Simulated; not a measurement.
**CO on Mo(110): change of the work function**

Aim: the work function of Mo(110) at several coverages of CO (longbridge site), and the dipole that each adsorbate carries.

Program: an electronic-structure code. Level of theory: plane-wave DFT, RPBE, built-in PAW. Results are calculated unless marked as measured.

### 1. The starting structure

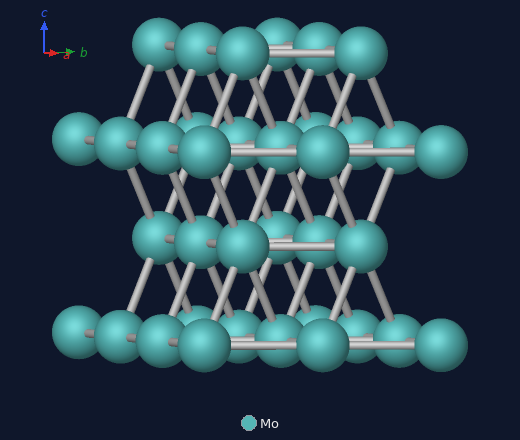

The cell as given, from the side, with the c axis up (molybdenum teal). 3×2×1 cells are drawn. Some periodic images of atoms are drawn too.

The cell holds 4 atoms: 4 Mo. Its edges and angles: a = 2.728 Å, b = 2.728 Å, c = 24.682 Å, α = 90.0°, β = 90.0°, γ = 70.5°. Vacuum lies along c.

Coordinates:

```cif
data_structure
_symmetry_space_group_name_H-M 'P 1'
_symmetry_Int_Tables_number 1
_cell_length_a 2.7280
_cell_length_b 2.7280
_cell_length_c 24.6822
_cell_angle_alpha 90.000
_cell_angle_beta 90.000
_cell_angle_gamma 70.529
_cell_volume 173.18
loop_
_atom_site_label
_atom_site_type_symbol
_atom_site_fract_x
_atom_site_fract_y
_atom_site_fract_z
_atom_site_occupancy
Mo1 Mo 0.00000 0.00000 0.36464 1
Mo2 Mo 0.50000 0.50000 0.45488 1
Mo3 Mo 0.00000 0.00000 0.54512 1
Mo4 Mo 0.50000 0.50000 0.63536 1
```

### 2. The clean slab

The bare slab comes first, as the zero from which every change is counted. The two lowest layers are held at bulk places and the upper ones relax. The dipole correction removes the false field that a one-sided slab makes across the periodic vacuum, so each face gets a flat vacuum level of its own.

Contents of input.yaml:

```yaml
crystal:
  lattice:
    - [2.2273863607, -1.575, 0.0]
    - [2.2273863607, 1.575, 0.0]
    - [0.0, 0.0, 24.6821590822]
  atoms:
    - { symbol: Mo, position: [0.0, 0.0, 0.3646358477] }
    - { symbol: Mo, position: [0.5, 0.5, 0.4548786159] }
    - { symbol: Mo, position: [0.0, 0.0, 0.5451213841] }
    - { symbol: Mo, position: [0.5, 0.5, 0.6353641523] }
kpoints:
  mp_grid: { grid: [12, 12, 1] }
hamiltonian:
  xc: rpbe
scf:
  occupations: { method: fermi_dirac, width: 0.1 }
  convergence: { dr2_threshold: 1.0e-08 }
efield:
  axis: 3
  dipole_correction: true
  ramp_position: 0.97
  ramp_width: 0.06
relax:
  f_tol: 0.02
  max_steps: 60
  constraints: [{ sites: [0, 1] }]
output:
  write_potential: true
  write_density: true
  volumetric_format: npy
```

Command:

```sh
$ dft run input.yaml --threads 4 --pin off --max-ram 6144MiB --backend cpu --events-out ev --progress --plain --runs-dir out
```

Numbers of over 12 decimals in the logs are rounded to 6 here.

Output:

```text
Engine: dft, x86_64-unknown-linux-gnu
Pseudopotentials: kind: paw
Pseudopotential: Mo, paw, valence charge 14, recommended cutoff 420 eV (normal), Mo.paw
Functional definition: RPBE
  parameter kappa = 0.804
  parameter beta = 0.066725
  exchange = rpbe_x(kappa = kappa, mu = beta*pi^2/3)
  correlation = pbe_c(beta = beta)
Crystal: 4 atoms, lattice volume = 173.177 Å³
Basis set: ecut = 420 eV, 3445 PW (Γ), exchange–correlation on 40×40×360 points (8 copies of the dense FFT grid, shifted against one another)
Bands: 34, of which v1, the nominal top of the filled ones, is band 28 counted from 1 (27 counted from 0)
Symmetry: 4 space group operations
k-points: 43 of 144
Non-local potential: Mo, projectors of the file, l = 0: 3, l = 1: 2, l = 2: 2, l = 3: 1
PAW form: soft (Blöchl's): semilocal exchange-correlation on the pseudo side does not see the compensation charge
PAW frozen core: Mo, regenerated for the run's functional, and the local potential with it (the file was generated under x = pbe(κ = 0.804, μ = 0.219515), c = pbe(β = 0.066725))
PAW one-centre angular grid: Mo, 590 points (default); XC on 64 Gauss nodes
Initial density: superposition of atomic densities (neutral atoms: chi_scale 0, normalization atom), corrected by the library's trained network
Initial wavefunctions: pseudopotential atomic-orbital guess
Functional: x = rpbe, c = pbe(β = 0.066725)
SCF iter   1: F=—  HF=-19849.840492 eV  |F-HF|=—  |Δ(HF+E_count)|=         —  Δρ=3.77e-3  dr2=1.76e-1  ethr=1.77e-3  p=0.000 e·Å  D=1.43e-13 V/Å  ΔV_dip=-0.00 eV  dr2_dipole=1.38e-6  V_vac-E_F(+/−)=4.78/4.78 eV  ⟨swp⟩=8.9  Hψ=15695  notcnv=0  defer=4
efield: sawtooth ramp at fractional position 0.9700 (set: `efield.ramp_position`, or a place that a band, a saddle search or an elastic batch's reference lends), width 0.0600; the density the first Hamiltonian is built on has a dipole p = 0.000 e·Å; the dipole correction subtracts the counter field D = 1.43e-13 V/Å, which shifts the + side's vacuum level by -0.00 eV against the − side's; the planar-averaged density in the ramp window peaks in size at 1.4e-5 e/Å³
automatic band count: the SCF goes on with 40 bands, as 34 were too few: the levels above may hold too much charge
preconditioner: auto → LDOS  [metal: Δε(μ)=0.035 eV  Ē_g=5.172 eV  σ=0.100 eV  W_gap=0.09  n_scr=16 (ndim 8)  ℏωp=13.8 eV  f_vac=0.563  D(μ)=3.62/eV (n_scr^D=14)  β→1.0]
SCF iter   2: F=—  HF=-19849.834996 eV  |F-HF|=—  |Δ(HF+E_count)|=   5.50e-3  Δρ=1.88e-3  dr2=1.84e-2  ethr=3.15e-4  p=0.000 e·Å  D=6.99e-6 V/Å  ΔV_dip=-0.00 eV  dr2_dipole=1.16e-6  V_vac-E_F(+/−)=4.56/4.56 eV  ⟨swp⟩=2.1  Hψ=2680  notcnv=0  defer=23
SCF iter   3: F=—  HF=-19849.833052 eV  |F-HF|=—  |Δ(HF+E_count)|=   1.94e-3  Δρ=5.85e-4  dr2=2.06e-3  ethr=3.28e-5  p=0.000 e·Å  D=4.35e-6 V/Å  ΔV_dip=-0.00 eV  dr2_dipole=1.36e-7  V_vac-E_F(+/−)=4.58/4.58 eV  ⟨swp⟩=2.5  Hψ=3000  notcnv=0  defer=23
SCF iter   4: F=—  HF=-19849.832720 eV  |F-HF|=—  |Δ(HF+E_count)|=   3.32e-4  Δρ=1.48e-4  dr2=1.03e-4  ethr=3.69e-6  p=0.000 e·Å  D=1.82e-6 V/Å  ΔV_dip=-0.00 eV  dr2_dipole=3.39e-8  V_vac-E_F(+/−)=4.57/4.57 eV  ⟨swp⟩=2.2  Hψ=2366  notcnv=0  defer=23
SCF iter   5: F=—  HF=-19849.832755 eV  |F-HF|=—  |Δ(HF+E_count)|=   3.47e-5  Δρ=5.09e-5  dr2=1.41e-5  ethr=1.83e-7  p=-0.000 e·Å  D=-2.22e-7 V/Å  ΔV_dip=0.00 eV  dr2_dipole=1.04e-10  V_vac-E_F(+/−)=4.55/4.55 eV  ⟨swp⟩=2.6  Hψ=2532  notcnv=0  defer=23
SCF iter   6: F=—  HF=-19849.832770 eV  |F-HF|=—  |Δ(HF+E_count)|=   1.57e-5  Δρ=1.95e-5  dr2=2.14e-6  ethr=2.52e-8  p=-0.000 e·Å  D=-4.03e-7 V/Å  ΔV_dip=0.00 eV  dr2_dipole=1.80e-10  V_vac-E_F(+/−)=4.55/4.55 eV  ⟨swp⟩=2.0  Hψ=2249  notcnv=0  defer=23
SCF iter   7: F=—  HF=-19849.832837 eV  |F-HF|=—  |Δ(HF+E_count)|=   6.69e-5  Δρ=6.62e-6  dr2=1.54e-7  ethr=3.83e-9  p=-0.000 e·Å  D=-2.53e-7 V/Å  ΔV_dip=0.00 eV  dr2_dipole=1.13e-10  V_vac-E_F(+/−)=4.55/4.55 eV  ⟨swp⟩=2.1  Hψ=2224  notcnv=0  defer=23
SCF iter   8: F=—  HF=-19849.832838 eV  |F-HF|=—  |Δ(HF+E_count)|=   1.87e-7  Δρ=2.21e-6  dr2=1.59e-8  ethr=2.74e-10  p=-0.000 e·Å  D=-2.36e-8 V/Å  ΔV_dip=0.00 eV  dr2_dipole=1.54e-12  V_vac-E_F(+/−)=4.54/4.54 eV  ⟨swp⟩=2.7  Hψ=2926  notcnv=0  defer=23
SCF iter   9: F=-19849.832838 eV  HF=-19849.832838 eV  |F-HF|=2.76e-9  |Δ(HF+E_count)|=   1.26e-8  Δρ=6.18e-7  dr2=6.62e-10  ethr=1.79e-11  p=-0.000 e·Å  D=-1.45e-8 V/Å  ΔV_dip=0.00 eV  dr2_dipole=6.38e-13  V_vac-E_F(+/−)=4.54/4.54 eV  ⟨swp⟩=9.8  Hψ=10599  notcnv=0
SCF 1 converged in 9 iterations: F = -19849.832838 eV  dr2 = 6.62e-10
  greatest PAW one-centre occupation: 0.998 electrons in one spin orbital (limit 2), on the Mo atom at site 3 (counted from 0), in its partial waves of l = 0
relax step   1: F+E_penalty+E_count = -19849.83283757 eV  Δ(F+E_penalty+E_count) = +0.000e0 eV  max|allowed force component| = 6.162e-1 eV/Å  Δτ_max = 0.0000 Å  (9 SCF iters, accepted)
Bands: 40, of which v1, the nominal top of the filled ones, is band 28 counted from 1 (27 counted from 0)
Initial density: handed on by an earlier stage of this run
Initial wavefunctions: those handed on with the density
iter 1 solved again at ethr=4.86e-4 eV; its pass at ethr=3.10e-3 eV (dr2=2.72e-1 eV) is discarded
SCF iter   1: F=—  HF=-19849.844415 eV  |F-HF|=—  |Δ(HF+E_count)|=         —  Δρ=6.73e-3  dr2=2.91e-1  ethr=4.86e-4  p=-0.000 e·Å  D=-1.33e-7 V/Å  ΔV_dip=0.00 eV  dr2_dipole=3.53e-2  V_vac-E_F(+/−)=4.56/4.56 eV  ⟨swp⟩=1.3  Hψ=6068  notcnv=0  defer=26
efield: sawtooth ramp at fractional position 0.9700 (set: `efield.ramp_position`, or a place that a band, a saddle search or an elastic batch's reference lends), width 0.0600; the density the first Hamiltonian is built on has a dipole p = -0.000 e·Å; the dipole correction subtracts the counter field D = -1.33e-7 V/Å, which shifts the + side's vacuum level by +0.00 eV against the − side's; the planar-averaged density in the ramp window peaks in size at 5.3e-6 e/Å³
preconditioner: auto → LDOS  [metal: Δε(μ)=0.010 eV  Ē_g=5.200 eV  σ=0.100 eV  W_gap=0.03  n_scr=16 (ndim 8)  ℏωp=13.8 eV  f_vac=0.566  D(μ)=3.58/eV (n_scr^D=14)  β→1.0]
SCF iter   2: F=—  HF=-19849.835281 eV  |F-HF|=—  |Δ(HF+E_count)|=   9.13e-3  Δρ=3.14e-3  dr2=6.02e-2  ethr=4.86e-4  p=0.005 e·Å  D=5.51e-3 V/Å  ΔV_dip=-0.14 eV  dr2_dipole=5.74e-5  V_vac-E_F(+/−)=4.39/4.53 eV  ⟨swp⟩=2.0  Hψ=2678  notcnv=0  defer=26
SCF iter   3: F=—  HF=-19849.830366 eV  |F-HF|=—  |Δ(HF+E_count)|=   4.92e-3  Δρ=1.42e-3  dr2=1.23e-2  ethr=1.07e-4  p=0.004 e·Å  D=4.34e-3 V/Å  ΔV_dip=-0.11 eV  dr2_dipole=3.02e-7  V_vac-E_F(+/−)=4.43/4.54 eV  ⟨swp⟩=2.8  Hψ=3418  notcnv=0  defer=26
[...]
SCF iter   3: F=—  HF=-19849.849062 eV  |F-HF|=—  |Δ(HF+E_count)|=   1.26e-3  Δρ=6.89e-4  dr2=2.83e-3  ethr=2.43e-5  p=0.005 e·Å  D=4.83e-3 V/Å  ΔV_dip=-0.12 eV  dr2_dipole=3.79e-7  V_vac-E_F(+/−)=4.42/4.53 eV  ⟨swp⟩=2.7  Hψ=3129  notcnv=0  defer=26
SCF iter   4: F=—  HF=-19849.848520 eV  |F-HF|=—  |Δ(HF+E_count)|=   5.42e-4  Δρ=1.36e-4  dr2=7.65e-5  ethr=5.05e-6  p=0.004 e·Å  D=4.45e-3 V/Å  ΔV_dip=-0.11 eV  dr2_dipole=1.19e-6  V_vac-E_F(+/−)=4.43/4.54 eV  ⟨swp⟩=2.3  Hψ=2407  notcnv=0  defer=26
SCF iter   5: F=—  HF=-19849.848530 eV  |F-HF|=—  |Δ(HF+E_count)|=   9.60e-6  Δρ=3.85e-5  dr2=7.26e-6  ethr=1.37e-7  p=0.004 e·Å  D=4.16e-3 V/Å  ΔV_dip=-0.10 eV  dr2_dipole=3.05e-7  V_vac-E_F(+/−)=4.44/4.54 eV  ⟨swp⟩=2.4  Hψ=2676  notcnv=0  defer=26
SCF iter   6: F=—  HF=-19849.848605 eV  |F-HF|=—  |Δ(HF+E_count)|=   7.52e-5  Δρ=1.44e-5  dr2=1.33e-6  ethr=1.30e-8  p=0.004 e·Å  D=3.93e-3 V/Å  ΔV_dip=-0.10 eV  dr2_dipole=1.43e-7  V_vac-E_F(+/−)=4.44/4.54 eV  ⟨swp⟩=2.1  Hψ=2372  notcnv=0  defer=26
SCF iter   7: F=—  HF=-19849.848605 eV  |F-HF|=—  |Δ(HF+E_count)|=   5.69e-9  Δρ=6.12e-6  dr2=1.02e-7  ethr=2.37e-9  p=0.004 e·Å  D=3.82e-3 V/Å  ΔV_dip=-0.09 eV  dr2_dipole=5.47e-10  V_vac-E_F(+/−)=4.45/4.54 eV  ⟨swp⟩=2.2  Hψ=2414  notcnv=0  defer=26
SCF iter   8: F=—  HF=-19849.848605 eV  |F-HF|=—  |Δ(HF+E_count)|=   4.61e-8  Δρ=2.43e-6  dr2=2.17e-8  ethr=1.82e-10  p=0.004 e·Å  D=3.80e-3 V/Å  ΔV_dip=-0.09 eV  dr2_dipole=6.50e-10  V_vac-E_F(+/−)=4.45/4.54 eV  ⟨swp⟩=3.5  Hψ=3474  notcnv=0  defer=26
SCF iter   9: F=-19849.848605 eV  HF=-19849.848605 eV  |F-HF|=2.68e-9  |Δ(HF+E_count)|=   2.31e-8  Δρ=9.08e-7  dr2=2.66e-9  ethr=1.79e-11  p=0.004 e·Å  D=3.79e-3 V/Å  ΔV_dip=-0.09 eV  dr2_dipole=7.22e-11  V_vac-E_F(+/−)=4.45/4.54 eV  ⟨swp⟩=10.0  Hψ=10637  notcnv=0
SCF 3 converged in 9 iterations: F = -19849.848605 eV  dr2 = 2.66e-9
relax step   3: F+E_penalty+E_count = -19849.84860506 eV  Δ(F+E_penalty+E_count) = -1.577e-2 eV  max|allowed force component| = 1.065e-1 eV/Å  Δτ_max = 0.0403 Å  (9 SCF iters, accepted)
SCF iter   1: F=—  HF=-19849.849612 eV  |F-HF|=—  |Δ(HF+E_count)|=         —  Δρ=1.04e-3  dr2=6.29e-3  ethr=2.06e-4  p=0.004 e·Å  D=3.79e-3 V/Å  ΔV_dip=-0.09 eV  dr2_dipole=5.05e-4  V_vac-E_F(+/−)=4.45/4.54 eV  ⟨swp⟩=2.3  Hψ=2918  notcnv=0  defer=26
efield: sawtooth ramp at fractional position 0.9700 (set: `efield.ramp_position`, or a place that a band, a saddle search or an elastic batch's reference lends), width 0.0600; the density the first Hamiltonian is built on has a dipole p = 0.004 e·Å; the dipole correction subtracts the counter field D = 3.79e-3 V/Å, which shifts the + side's vacuum level by -0.09 eV against the − side's; the planar-averaged density in the ramp window peaks in size at 4.2e-6 e/Å³
preconditioner: auto → LDOS  [metal: Δε(μ)=0.022 eV  Ē_g=5.168 eV  σ=0.100 eV  W_gap=0.05  n_scr=16 (ndim 8)  ℏωp=13.8 eV  f_vac=0.565  D(μ)=3.48/eV (n_scr^D=14)  β→1.0]
SCF iter   2: F=—  HF=-19849.849412 eV  |F-HF|=—  |Δ(HF+E_count)|=   2.00e-4  Δρ=4.17e-4  dr2=1.34e-3  ethr=1.12e-5  p=0.003 e·Å  D=3.25e-3 V/Å  ΔV_dip=-0.08 eV  dr2_dipole=9.71e-5  V_vac-E_F(+/−)=4.46/4.54 eV  ⟨swp⟩=2.0  Hψ=2378  notcnv=0  defer=26
SCF iter   3: F=—  HF=-19849.849339 eV  |F-HF|=—  |Δ(HF+E_count)|=   7.36e-5  Δρ=1.74e-4  dr2=1.73e-4  ethr=2.38e-6  p=0.003 e·Å  D=3.22e-3 V/Å  ΔV_dip=-0.08 eV  dr2_dipole=6.92e-6  V_vac-E_F(+/−)=4.46/4.54 eV  ⟨swp⟩=2.0  Hψ=2248  notcnv=0  defer=26
SCF iter   4: F=—  HF=-19849.849319 eV  |F-HF|=—  |Δ(HF+E_count)|=   1.93e-5  Δρ=4.73e-5  dr2=1.07e-5  ethr=3.09e-7  p=0.003 e·Å  D=3.13e-3 V/Å  ΔV_dip=-0.08 eV  dr2_dipole=1.77e-7  V_vac-E_F(+/−)=4.46/4.54 eV  ⟨swp⟩=3.4  Hψ=3168  notcnv=0  defer=26
SCF iter   5: F=—  HF=-19849.849333 eV  |F-HF|=—  |Δ(HF+E_count)|=   1.37e-5  Δρ=1.48e-5  dr2=4.78e-7  ethr=1.90e-8  p=0.003 e·Å  D=3.10e-3 V/Å  ΔV_dip=-0.08 eV  dr2_dipole=6.24e-9  V_vac-E_F(+/−)=4.46/4.54 eV  ⟨swp⟩=2.3  Hψ=2487  notcnv=0  defer=26
SCF iter   6: F=—  HF=-19849.849403 eV  |F-HF|=—  |Δ(HF+E_count)|=   6.98e-5  Δρ=6.60e-6  dr2=9.25e-8  ethr=8.54e-10  p=0.003 e·Å  D=3.09e-3 V/Å  ΔV_dip=-0.08 eV  dr2_dipole=4.54e-11  V_vac-E_F(+/−)=4.46/4.54 eV  ⟨swp⟩=2.5  Hψ=2787  notcnv=0  defer=26
SCF iter   7: F=—  HF=-19849.849403 eV  |F-HF|=—  |Δ(HF+E_count)|=   1.50e-7  Δρ=3.26e-6  dr2=3.57e-8  ethr=1.65e-10  p=0.003 e·Å  D=3.07e-3 V/Å  ΔV_dip=-0.08 eV  dr2_dipole=3.66e-9  V_vac-E_F(+/−)=4.46/4.54 eV  ⟨swp⟩=2.5  Hψ=2784  notcnv=0  defer=26
SCF iter   8: F=-19849.849403 eV  HF=-19849.849403 eV  |F-HF|=3.53e-10  |Δ(HF+E_count)|=   1.73e-8  Δρ=6.26e-7  dr2=2.30e-9  ethr=1.79e-11  p=0.003 e·Å  D=3.07e-3 V/Å  ΔV_dip=-0.08 eV  dr2_dipole=4.14e-10  V_vac-E_F(+/−)=4.46/4.54 eV  ⟨swp⟩=8.0  Hψ=11501  notcnv=0
SCF 4 converged in 8 iterations: F = -19849.849403 eV  dr2 = 2.30e-9
relax step   4: F+E_penalty+E_count = -19849.84940310 eV  Δ(F+E_penalty+E_count) = -7.980e-4 eV  max|allowed force component| = 1.562e-3 eV/Å  Δτ_max = 0.0166 Å  (8 SCF iters, accepted)
NSCF: frozen V_eff on 43 k-points
the band table was solved once a step of the walk had ended and its energy, with any forces and stress, was formed, with the checks that follow a solve (8202 applications of the Hamiltonian). They found nothing against the state; the energy, forces and stress were not computed again (output.eigenvalues in the input reference)
SCF converged after 8 iterations
Free energy (F): -19849.849403 eV
Harris-Foulkes:  -19849.849403 eV  (|F-HF|=3.53e-10)
Internal energy: -19849.731968 eV  (E = F + TS)
E sigma→0 (E₀):  -19849.790686 eV
Entropy (-TS):   -0.117435 eV (-29.359 meV/atom)
Fermi energy:    4.872254 eV
Dipole field:    D = 0.003101 V/Å  (p = 0.002967 e·Å, saw-weighted, corrected)
Work function:   Φ+ = 4.4608 eV   Φ− = 4.5373 eV
Levels:          The Fermi level and band energies are counted from a zero that moves with the ramp; work functions are not
--- Per-component energies (eV) ---
  E_band       = -1122.117805
  E_kinetic    = 1757.903955
  E_local      = -72623.845550  (includes V_loc(G=0)·N_el)
  E_nonlocal   = 569.140325
  E_hartree    = 35329.297368
  E_xc         = -731.252105
  E_vxc        = -910.996791  (∫ρ·V_xc dr)
  E_paw        = -12832.382632  (= ΣΔE_a)
  E_vpaw       = -572.917008  (= ΣTr[D̂ρ^β])
  E_aug_tail   = 0.000184  (compensation charges beyond the density's cutoff)
  E_efield     = 0.000005  (sawtooth field / dipole correction)
  E_vefield    = -0.001000  (∫n·V_field dr)
  E_ewald      = 28681.770813
  E_core_change = -0.364330  (= ΣΔE_core)
  E_smearing   = -0.117435  (= −TS)
  E_closure    = -0.000000  (closes the sum)
  Σ components = -19849.849403   (vs F -19849.849403, Δ=0.00e0)
--- Forces (eV/Å), atoms counted from 1 ---
  atom   1  Mo     0.00000000     0.00000000     0.36594997
  atom   2  Mo     0.00000000    -0.00000000    -0.36428099
  atom   3  Mo     0.00000000    -0.00000000    -0.00156209
  atom   4  Mo     0.00000000    -0.00000000    -0.00012533
  max |Σ_I F_I| component: 1.84e-5 eV/Å
--- Band table (eV; the first three rows and the last of 43) ---
  k-point 0: bands = [... 24 lower, 3.3782, 3.4568, 3.6534, 3.9589, 4.9818, 5.2335, 5.9484, 6.0504, ... 8 higher]
  k-point 1: bands = [... 24 lower, 3.2442, 3.3489, 3.6786, 4.1262, 4.6862, 5.2895, 5.5826, 5.9120, ... 8 higher]
  k-point 2: bands = [... 24 lower, 3.0883, 3.1958, 3.8198, 4.0765, 4.5591, 4.8293, 5.7983, 5.8384, ... 8 higher]
  k-point 42: bands = [... 24 lower, 3.3753, 5.3627, 5.4125, 5.6695, 5.8216, 6.3020, 7.5350, 7.7515, ... 8 higher]
--- Relaxed structure (4 steps of the walk, 3 accepted, 0 SCFs on fresh bases) ---
  F+E_penalty+E_count = -19849.84940310 eV   max|allowed force component| = 1.562e-3 eV/Å
  atoms:
    - { symbol: Mo, position: [0.0, 0.0, 0.364636] }
    - { symbol: Mo, position: [0.500000, 0.500000, 0.454879] }
    - { symbol: Mo, position: [-7.439989898634852e-19, 7.439989898634852e-19, 0.546832] }
    - { symbol: Mo, position: [0.500000, 0.500000, 0.634596] }
```

The job ended after 14 s (4 threads of Intel Xeon 6975P-C (Granite Rapids), shared host; peak memory 0.65 GiB; 53 s of CPU time).

The steps of the relaxation:

```
step  energy less that of the first step (eV)  largest force component (eV/Å)
   1                                   0.0000                          0.6162
   2                                   0.0048                          0.7025
   3                                  -0.0158                          0.1065
   4                                  -0.0166                          0.0016
```

Relaxation step 2 was tried and not accepted.

The run keeps the 4 symmetry operations that it works with, so distortions that break them were not tested.

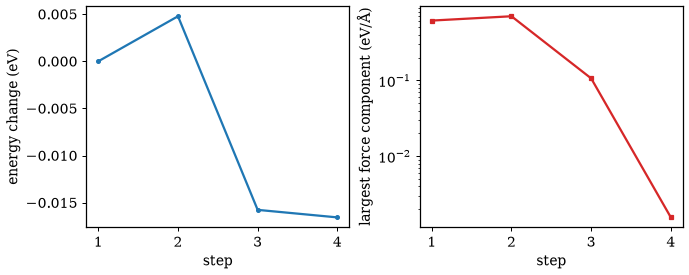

Energy and largest force along the relaxation.

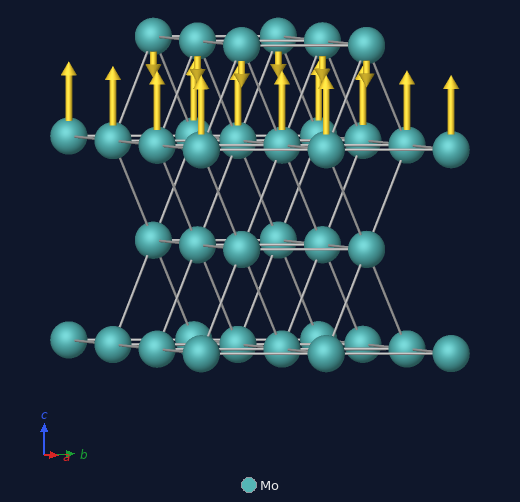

Displacements in the relaxation, exaggerated; the longest in the cell stands for 0.04 Å. 3×2×1 cells are drawn. Some periodic images of atoms are drawn too.

The atoms that moved most (Å):

```
atom     dx     dy      dz  length
 Mo3  0.000  0.000   0.042   0.042
 Mo4  0.000  0.000  -0.019   0.019
```

Numbers from this step:

```yaml
energy_at_zero_smearing: -19849.7907 eV
work_function_upper_face: 4.461 eV
work_function_lower_face: 4.537 eV
dipole_along_the_normal: 0.002967 e·Å
step_between_the_vacuum_levels: -0.07653 eV
```

Running mean over 2.227 Å of the planar mean; the ramp of the sawtooth is left out. Table of electron's electrostatic potential energy less the Fermi level by z:

```
z (Å)  electron's electrostatic potential energy less the Fermi level (eV)
    4                                                                 4.54
    6                                                                 4.39
    8                                                                -6.08
   10                                                                -12.8
   12                                                                -12.6
   14                                                                -13.3
   16                                                                -11.8
   18                                                                 3.79
   20                                                                 4.45
```

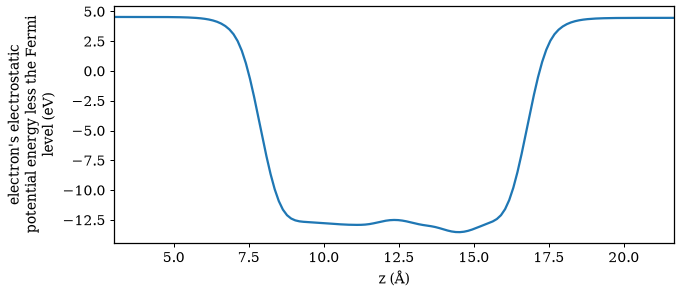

Electron's electrostatic potential energy less the Fermi level against z.

The relaxation took 4 steps and lowered the energy by 0.017 eV; the largest force on the free atoms ends at 0.0016 eV/Å.

The work function of the upper face is 4.46 eV.

(Part 1 of 5 ends here.)

[Logs are printed without paths, hosts, clocks, repeated set-up lines and the standing remarks that a program may print on its own settings, such as how far it seeks lower states.]

[Hosts, paths, dates, database ids (printed as entryN), source tags and the programs' standing remarks are cut or masked in the printed files.]

[Maps of the electrostatic potential energy from the program leave out the sawtooth potential of an applied field or a dipole correction, so their vacuum need not be flat; planar profiles and work functions include it.]
